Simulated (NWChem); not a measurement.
**Single-point calculation, with input and output: BHF2**

The run: single-point calculation of BHF2. Method and program: B3LYP/STO-3G, RKS, dispersion D3(0) (NWChem 7.3.0).

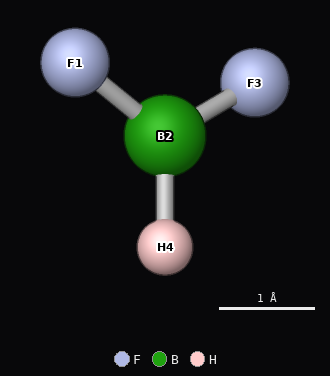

**Figure 1.** The structure as given in the input (ball-and-stick view, seen at a tilt; atoms are numbered from 1 in the order of the input). Bond lengths as drawn: B–F 1.31 Å and B–H 1.19 Å.

Key numbers

- outcome: converged
- total energy: −222.023823 hartree
- dispersion energy: −0.000967 hartree
- hardware: 1 thread of AMD EPYC (Zen 3), 16 GiB of memory available, shared host
- wall time: 1.3 s
- peak memory: 0.11 GiB

Input
```
start sp
memory stack 880 mb heap 220 mb global 1100 mb
charge 0

geometry units bohr noautosym nocenter noautoz
 F   -3.62954028  -5.25383547  -4.65883630
 B   -4.78854710  -7.09633734  -3.46683486
 F   -5.38220456  -9.13091097  -4.75755559
 H   -5.28679229  -6.92671552  -1.27800288
end

basis "ao basis" spherical bse
 * library STO-3G
end

dft
 xc b3lyp
 mult 1
 disp vdw 3
 grid fine
 convergence energy 1e-08
 iterations 100
 mulliken
 print low
end

task dft energy
```

Run as:
```bash
nwchem sp.nw > sp.out
```

Log
```
Northwest Computational Chemistry Package (NWChem) 7.3.0
             --------------------------------------------------------

           Job information
           ---------------

    nwchem branch   = 7.3.0
    use scalapack   = T
    input           = sp.nw
    prefix          = sp.
    data base       = ./sp.db
    status          = startup
    nproc           =        1

           Memory information
           ------------------

    heap     =     28835836 doubles =      220.0 Mbytes
    stack    =    115343361 doubles =      880.0 Mbytes
    global   =    144179200 doubles =     1100.0 Mbytes (distinct from heap & stack)
    total    =    288358397 doubles =     2200.0 Mbytes
    verify   = yes
    hardfail = no

           Directory information
           ---------------------

  0 permanent = .
  0 scratch   = .

                                NWChem Input Module
                                -------------------

                             Geometry "geometry" -> ""
                             -------------------------

 Output coordinates in a.u. (scale by  1.000000000 to convert to a.u.)

  No.       Tag          Charge          X              Y              Z
 ---- ---------------- ---------- -------------- -------------- --------------
    1 F                    9.0000    -3.62954028    -5.25383547    -4.65883630
    2 B                    5.0000    -4.78854710    -7.09633734    -3.46683486
    3 F                    9.0000    -5.38220456    -9.13091097    -4.75755559
    4 H                    1.0000    -5.28679229    -6.92671552    -1.27800288

      Atomic Mass
      -----------

      F                 18.998400
      B                 11.009310
      H                  1.007825

 Effective nuclear repulsion energy (a.u.)      61.8886190009

            Nuclear Dipole moment (a.u.)
            ----------------------------
        X                 Y               Z
 ---------------- ---------------- ----------------
  -110.3352313500  -171.8711201800  -103.3597041900

            XYZ format geometry
            -------------------
     4
 geometry
 F                    -1.92067014    -2.78021020    -2.46535018
 B                    -2.53399018    -3.75522027    -1.83457013
 F                    -2.84814020    -4.83187035    -2.51759018
 H                    -2.79765020    -3.66546026    -0.67629005

 ==============================================================================
                                internuclear distances
 ------------------------------------------------------------------------------
       center one      |      center two      | atomic units |       a.u.
 ------------------------------------------------------------------------------
    2 B                |   1 F                |     2.48173  |     2.48173
    3 F                |   2 B                |     2.48151  |     2.48151
    4 H                |   2 B                |     2.25122  |     2.25122
 ------------------------------------------------------------------------------
                         number of included internuclear distances:          3
 ==============================================================================

 ==============================================================================
                                 internuclear angles
 ------------------------------------------------------------------------------
        center 1       |       center 2       |       center 3       |  degrees
 ------------------------------------------------------------------------------
    1 F                |   2 B                |   3 F                |   118.07
    1 F                |   2 B                |   4 H                |   120.96
    3 F                |   2 B                |   4 H                |   120.97
 ------------------------------------------------------------------------------
                            number of included internuclear angles:          3
 ==============================================================================

 Summary of "ao basis" -> "" (spherical)
 ------------------------------------------------------------------------------
       Tag                 Description            Shells   Functions and Types
 ---------------- ------------------------------  ------  ---------------------
 *                           STO-3G                   on all atoms

                                 NWChem DFT Module
                                 -----------------

                      Basis "ao basis" -> "ao basis" (spherical)
                      -----
  [basis functions not shown]

 Summary of "ao basis" -> "ao basis" (spherical)
 ------------------------------------------------------------------------------
       Tag                 Description            Shells   Functions and Types
 ---------------- ------------------------------  ------  ---------------------
 F                           STO-3G                  3        5   2s1p
 B                           STO-3G                  3        5   2s1p
 H                           STO-3G                  1        1   1s

  Caching 1-el integrals
   Time after variat. SCF:      0.1

     ---------------------------------------------
      Total Density - Mulliken Population Analysis
     ---------------------------------------------

    Atom       Charge   Shell Charges
 -----------   ------   -------------------------------------------------------
    1 F    9     9.43   2.00  1.92  5.51
    2 B    5     4.03   1.99  0.89  1.15
    3 F    9     9.43   2.00  1.92  5.51
    4 H    1     1.11   1.11
   Time prior to 1st pass:      0.1

           Memory utilization after 1st SCF pass:
           Heap Space remaining (MW):        0.00                  46
          Stack Space remaining (MW):      115.34           115343124

   convergence    iter        energy       DeltaE   RMS-Dens  Diis-err    time
 ---------------- ----- ----------------- --------- --------- ---------  ------
 d= 0,ls=0.0,diis     1   -221.8856767295 -2.84D+02  1.05D-01  6.62D-01     0.2
 d= 0,ls=0.0,diis     2   -221.8480926610  3.76D-02  5.44D-02  1.17D+00     0.2
 d= 0,ls=0.0,diis     3   -222.0237845650 -1.76D-01  1.15D-03  1.84D-04     0.3
 d= 0,ls=0.0,diis     4   -222.0238221092 -3.75D-05  1.83D-04  3.41D-06     0.4
 d= 0,ls=0.0,diis     5   -222.0238227415 -6.32D-07  4.96D-05  2.75D-07     0.5
 d= 0,ls=0.0,diis     6   -222.0238227786 -3.72D-08  1.89D-05  9.51D-08     0.5
 d= 0,ls=0.0,diis     7   -222.0238227947 -1.61D-08  1.36D-06  4.23D-10     0.6
 d= 0,ls=0.0,diis     8   -222.0238227948 -7.30D-11  5.20D-08  7.06D-13     0.7

         Total DFT energy =     -222.023822794778
      One electron energy =     -432.945095167536
           Coulomb energy =      174.607237904388
    Exchange-Corr. energy =      -25.573617096253
 Nuclear repulsion energy =       61.888619000939

    Dispersion correction =       -0.000967436316

 Numeric. integr. density =       23.999999954943

     Total iterative time =      0.6s

     ---------------------------------------------
      Total Density - Mulliken Population Analysis
     ---------------------------------------------

    Atom       Charge   Shell Charges
 -----------   ------   -------------------------------------------------------
    1 F    9     9.11   2.00  1.94  5.18
    2 B    5     4.70   1.99  0.85  1.86
    3 F    9     9.11   2.00  1.94  5.18
    4 H    1     1.07   1.07

     -------------------------------------------
      Total Density - Lowdin Population Analysis
     -------------------------------------------

    Atom       Charge   Shell Charges
 -----------   ------   -------------------------------------------------------
    1 F    9     9.00   2.00  1.83  5.18
    2 B    5     4.92   1.98  0.89  2.05
    3 F    9     9.00   2.00  1.83  5.18
    4 H    1     1.08   1.08

 Task  times  cpu:        0.7s     wall:        0.7s
 Total times  cpu:        0.7s     wall:        0.7s
```
